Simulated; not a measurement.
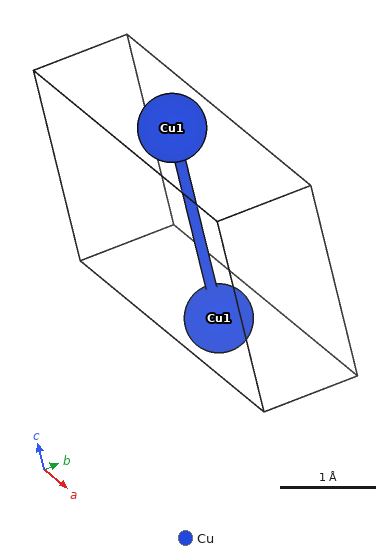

**Figure 1.** The input geometry (ball-and-stick view of the cell of the calculation, seen slightly off an axis; atoms are numbered from 1 in the order of the input). Near neighbours in the crystal (not all of them lie inside the picture): Cu has 12 Cu at 2.57 Å.

**Single-point calculation of Cu**

Cu (1 atom in the cell), set up with DFT, LDA, plane waves, PAW.

The structure was made by a generator, so it may or may not be a known phase.

### The input
```yaml
crystal:
  lattice:
    - [-1.2833956504, 1.2833956504, 1.8140484789]
    - [1.2833956504, -1.2833956504, 1.8140484789]
    - [1.2833956504, 1.2833956504, -1.8140484789]
  atoms:
    - { symbol: Cu, position: [0.5, 0.5, 0.0] }
basis:
  ecutwfc: 420
kpoints:
  mp_grid: { grid: [30, 30, 30] }
hamiltonian:
  xc: lda
scf:
  max_iter: 80
output:
  forces: true
  eigenvalues: true
  stress: true
```

Run as:
```bash
dft run input.yaml --threads 1 --pin off --max-ram 2560MiB --backend cpu --events-out ev --progress --plain --runs-dir out
```

### What the program printed
```
Error: YAML parse error: `scf.occupations.method` is required: fixed only where the cell keeps a band gap throughout the run, explicit beside scf.occupations.values (under evaluate: without them), else a smearing such as fermi_dirac (scf.occupations.width is optional; its entry in the input reference gives the default)
```

### Outcome

- outcome: refused by the program
- space group (tolerance 0.01 Å): Fm-3m (225)
- hardware: 1 thread of Arm Neoverse V2, 24 GiB of memory available, shared host

### What went wrong

This input holds a deliberate fault: no occupation method (`scf.occupations`). The program refused the input: “YAML parse error: `scf.occupations.method` is required: fixed only where the cell keeps a band gap throughout the run, explicit beside scf.occupations.values (under evaluate: without them), else a smearing such as fermi_dirac (scf.occupations.width is optional; its entry in the input reference gives the default)”

Time and hardware: the run behind this lasted 0.02 s of wall time on one thread of Arm Neoverse V2. The machine was shared, so the time is rough. The program was a development build.
